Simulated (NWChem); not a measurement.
## AlH$_{3}$O: property calculation

AlH$_{3}$O (AlH2(OH)), computed with B3LYP/6-311++G(2d,2p), RKS, dispersion D3(0), DKH3 (NWChem 7.3.0).

The geometry comes from this level: GFN2-xTB.

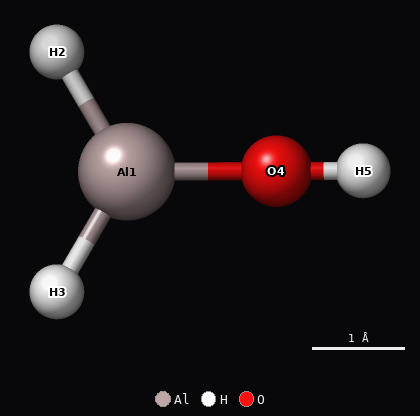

Fig. 1: The structure (ball-and-stick view, seen at a tilt; atoms are numbered from 1 in the order of the input). Sticks mark near contacts. Bond lengths as drawn: Al–H 1.53 Å, Al–O 1.64 Å and H–O 0.95 Å.

Input
```
START alh3o
TITLE "AlH2(OH)"
memory stack 880 mb heap 220 mb global 1100 mb

GEOMETRY units angstrom noautoz
  Al     0.271770     0.451120    -0.109270
  H      1.798980     0.417230    -0.221380
  H     -0.481020     1.769010    -0.311810
  O     -0.555450    -0.920030     0.226660
  H     -1.034280    -1.717330     0.415800
END

BASIS spherical bse
  Al library "6-311++G(2d,2p)"
  H library "6-311++G(2d,2p)"
  O library "6-311++G(2d,2p)"
END

RELATIVISTIC
  douglas-kroll dk3
END

DFT
  xc b3lyp
  disp vdw 3
  grid fine
  direct
  mulliken
  print low
END

PROPERTY
  dipole
  esp
  moldenfile
  molden_norm janpa
END

set lindep:tol 1e-07
TASK dft property
```

Hardware: 1 thread of AMD EPYC (Zen 5), 64 GiB of memory available, shared host.

Command:
```bash
nwchem alh3o.nw > alh3o.out
```

Output
```
Northwest Computational Chemistry Package (NWChem) 7.3.0
             --------------------------------------------------------

           Job information
           ---------------

    nwchem branch   = 7.3.0
    use scalapack   = T
    input           = alh3o.nw
    prefix          = alh3o.
    data base       = ./alh3o.db
    status          = startup
    nproc           =        1

           Memory information
           ------------------

    heap     =     28835840 doubles =      220.0 Mbytes
    stack    =    115343357 doubles =      880.0 Mbytes
    global   =    144179200 doubles =     1100.0 Mbytes (distinct from heap & stack)
    total    =    288358397 doubles =     2200.0 Mbytes
    verify   = yes
    hardfail = no

           Directory information
           ---------------------

  0 permanent = .
  0 scratch   = .

                                NWChem Input Module
                                -------------------

                                     AlH2(OH)
                                     --------

 Scaling coordinates for geometry "geometry" by  1.889725989
 (inverse scale =  0.529177249)

 CS  symmetry detected

                             Geometry "geometry" -> ""
                             -------------------------

 Output coordinates in angstroms (scale by  1.889725989 to convert to a.u.)

  No.       Tag          Charge          X              Y              Z
 ---- ---------------- ---------- -------------- -------------- --------------
    1 Al                  13.0000     0.00004970     0.58928568     0.00000000
    2 H                    1.0000    -0.00025323     1.35534485     1.32607365
    3 H                    1.0000    -0.00025323     1.35534485    -1.32607365
    4 O                    8.0000     0.00060384    -1.04692760     0.00000000
    5 H                    1.0000    -0.00497034    -1.99598278     0.00000000

      Atomic Mass
      -----------

      Al                26.981540
      H                  1.007825
      O                 15.994910

 Effective nuclear repulsion energy (a.u.)      53.3196596035

            Nuclear Dipole moment (a.u.)
            ----------------------------
        X                 Y               Z
 ---------------- ---------------- ----------------
     0.0000000000    -0.0000000000     0.0000000000

      Symmetry information
      --------------------

 Group name             Cs
 Group number              2
 Group order               2
 No. of unique centers     4

      Symmetry unique atoms

     1    2    4    5

            XYZ format geometry
            -------------------
     5
 geometry
 Al                    0.00004970     0.58928568     0.00000000
 H                    -0.00025323     1.35534485     1.32607365
 H                    -0.00025323     1.35534485    -1.32607365
 O                     0.00060384    -1.04692760     0.00000000
 H                    -0.00497034    -1.99598278     0.00000000

 ==============================================================================
                                internuclear distances
 ------------------------------------------------------------------------------
       center one      |      center two      | atomic units |  angstroms
 ------------------------------------------------------------------------------
    2 H                |   1 Al               |     2.89401  |     1.53144
    3 H                |   1 Al               |     2.89401  |     1.53144
    4 O                |   1 Al               |     3.09199  |     1.63621
    5 H                |   4 O                |     1.79349  |     0.94907
 ------------------------------------------------------------------------------
                         number of included internuclear distances:          4
 ==============================================================================

 ==============================================================================
                                 internuclear angles
 ------------------------------------------------------------------------------
        center 1       |       center 2       |       center 3       |  degrees
 ------------------------------------------------------------------------------
    2 H                |   1 Al               |   3 H                |   119.97
    2 H                |   1 Al               |   4 O                |   120.01
    3 H                |   1 Al               |   4 O                |   120.01
    1 Al               |   4 O                |   5 H                |   179.64
 ------------------------------------------------------------------------------
                            number of included internuclear angles:          4
 ==============================================================================

                      Basis "ao basis" -> "" (spherical)
                      -----
  [basis functions not shown]

 Summary of "ao basis" -> "" (spherical)
 ------------------------------------------------------------------------------
       Tag                 Description            Shells   Functions and Types
 ---------------- ------------------------------  ------  ---------------------
 Al                     6-311++G(2d,2p)             15       35   7s6p2d
 H                      6-311++G(2d,2p)              6       10   4s2p
 O                      6-311++G(2d,2p)             11       27   5s4p2d

Douglas-Kroll integrals are switched on !

Integrals for the no-pair equation with
Douglas-Kroll Hamiltonian correct to third order in the external potential
will be computed (3rd-order Douglas-Kroll).

                              NWChem Property Module
                              ----------------------

                                     AlH2(OH)

  itol2e modified to match energy
  convergence criterion.

                                 NWChem DFT Module
                                 -----------------

                                     AlH2(OH)

  Caching 1-el integrals
   Time after variat. SCF:      2.3

     ---------------------------------------------
      Total Density - Mulliken Population Analysis
     ---------------------------------------------

    Atom       Charge   Shell Charges
 -----------   ------   -------------------------------------------------------
    1 Al  13    12.02   0.81  1.16  1.00  0.99  0.74  0.47  2.12  3.81  0.41  0.28  0.01 -0.02  0.11  0.05  0.05
    2 H    1     1.25   0.23  0.63  0.38 -0.00  0.00  0.01
    3 H    1     1.25   0.23  0.63  0.38 -0.00  0.00  0.01
    4 O    8     8.90   1.09  0.90  1.07  1.02  2.38  0.87  1.73 -0.11 -0.05  0.00  0.00
    5 H    1     0.58   0.20  0.28  0.04  0.00  0.02  0.03
   Time prior to 1st pass:      2.3

           Memory utilization after 1st SCF pass:
           Heap Space remaining (MW):        0.00                 327
          Stack Space remaining (MW):      115.34           115342716

   convergence    iter        energy       DeltaE   RMS-Dens  Diis-err    time
 ---------------- ----- ----------------- --------- --------- ---------  ------
 d= 0,ls=0.0,diis     1   -319.9288310730 -3.73D+02  9.34D-03  8.67D-01     3.8
 d= 0,ls=0.0,diis     2   -319.8131102593  1.16D-01  5.76D-03  1.94D+00     5.3
 d= 0,ls=0.0,diis     3   -319.9916706099 -1.79D-01  7.36D-04  5.52D-02     6.8
 d= 0,ls=0.0,diis     4   -319.9962784515 -4.61D-03  1.29D-04  5.07D-04     8.3
 d= 0,ls=0.0,diis     5   -319.9963338809 -5.54D-05  4.94D-05  1.81D-05     9.8
  Resetting Diis
 d= 0,ls=0.0,diis     6   -319.9963358340 -1.95D-06  1.20D-05  7.07D-07    11.3
 d= 0,ls=0.0,diis     7   -319.9963359058 -7.19D-08  2.33D-06  3.57D-08    12.8

         Total DFT energy =     -319.996335905819
      One electron energy =     -549.678037681428
           Coulomb energy =      204.924416823449
    Exchange-Corr. energy =      -28.561463772240
 Nuclear repulsion energy =       53.319659603538

    Dispersion correction =       -0.000910879139

 Numeric. integr. density =       23.999999784524

     Total iterative time =     10.5s

                  Occupations of the irreducible representations
                  ----------------------------------------------

                     irrep           alpha         beta
                     --------     --------     --------
                     a'                9.0          9.0
                     a"                3.0          3.0

     ---------------------------------------------
      Total Density - Mulliken Population Analysis
     ---------------------------------------------

    Atom       Charge   Shell Charges
 -----------   ------   -------------------------------------------------------
    1 Al  13    12.29   0.81  1.16  0.98  1.01  0.74  0.38  2.15  3.76  0.60  0.40  0.03 -0.04  0.11  0.07  0.13
    2 H    1     1.23   0.25  0.60  0.37  0.00  0.00  0.01
    3 H    1     1.23   0.25  0.60  0.37  0.00  0.00  0.01
    4 O    8     8.55   1.09  0.90  1.00  0.96  2.10  0.91  1.66 -0.11  0.03  0.00  0.01
    5 H    1     0.69   0.27  0.35  0.01  0.00  0.02  0.04

     -------------------------------------------
      Total Density - Lowdin Population Analysis
     -------------------------------------------

    Atom       Charge   Shell Charges
 -----------   ------   -------------------------------------------------------
    1 Al  13    12.43   0.91  1.07  0.95  1.00  0.37  0.20  2.30  3.47  0.70  0.62  0.08  0.08  0.15  0.09  0.43
    2 H    1     1.16   0.25  0.48  0.31  0.08  0.00  0.04
    3 H    1     1.16   0.25  0.48  0.31  0.08  0.00  0.04
    4 O    8     8.18   1.04  0.94  1.00  0.75  2.01  0.45  1.47  0.10  0.40  0.00  0.02
    5 H    1     1.07   0.26  0.33  0.10  0.02  0.05  0.32

          -------------
          Dipole Moment
          -------------

 Center of charge (in au) is the expansion point
         X =       0.0000000 Y =      -0.0000000 Z =       0.0000000

   Dipole moment        0.4619627325 A.U.
             DMX       -0.0038349061 DMXEFC        0.0000000000
             DMY       -0.4619468149 DMYEFC        0.0000000000
             DMZ        0.0000000000 DMZEFC        0.0000000000
   -EFC- dipole         0.0000000000 A.U.
   Total dipole         0.4619627325 A.U.

   Dipole moment        1.1742010190 Debye(s)
             DMX       -0.0097474327 DMXEFC        0.0000000000
             DMY       -1.1741605600 DMYEFC        0.0000000000
             DMZ        0.0000000000 DMZEFC        0.0000000000
   -EFC- dipole         0.0000000000 DEBYE(S)
   Total dipole         1.1742010190 DEBYE(S)

 1 a.u. = 2.541766 Debyes

          ---------------------------------------------
          Electrostatic potential/diamagnetic shielding
          ---------------------------------------------

 1 a.u. = 9.07618 esu/cm ( or statvolts )
   Point      X         Y         Z     Total Potential(a.u.)   Diamagnetic shielding(a.u.)
    1 Al   0.00009   1.11359   0.00000     -44.767606            48.250705
    2 H   -0.00048   2.56123   2.50592      -1.160771             7.541969
    3 H   -0.00048   2.56123  -2.50592      -1.160771             7.541969
    4 O    0.00114  -1.97841   0.00000     -22.427265            27.574946
    5 H   -0.00939  -3.77186   0.00000      -0.977915             8.393111
 MOLDEN output will be written to the file ./alh3o.molden
  do_norm_janpa  T
  do_norm_nwchem  F
  molden scftype: RHF                  spinref:                     1

 Task  times  cpu:       12.8s     wall:       12.8s
 Total times  cpu:       12.8s     wall:       12.8s
```

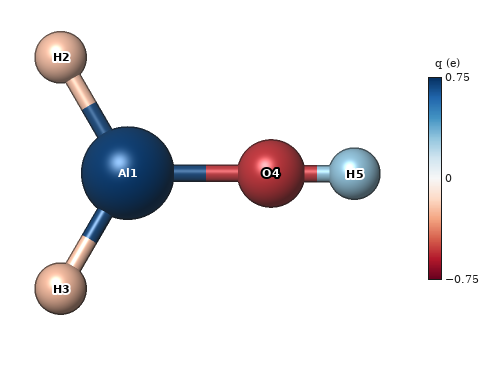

Fig. 2: Mulliken charges, as the colour of each atom (ball-and-stick view, seen on its broad side; atoms are numbered from 1 in the order of the input). By element: Al +0.71, H −0.23 to +0.31 and O −0.55 e.

Results in brief

```csv
quantity,value
outcome,converged
total energy,−319.996336 hartree
dispersion energy,−0.000911 hartree
dipole moment,1.17 D
wall time,14 s
peak memory,0.25 GiB
```

Remarks

Settings chosen away from the usual ones: lindep set to 1e-07.
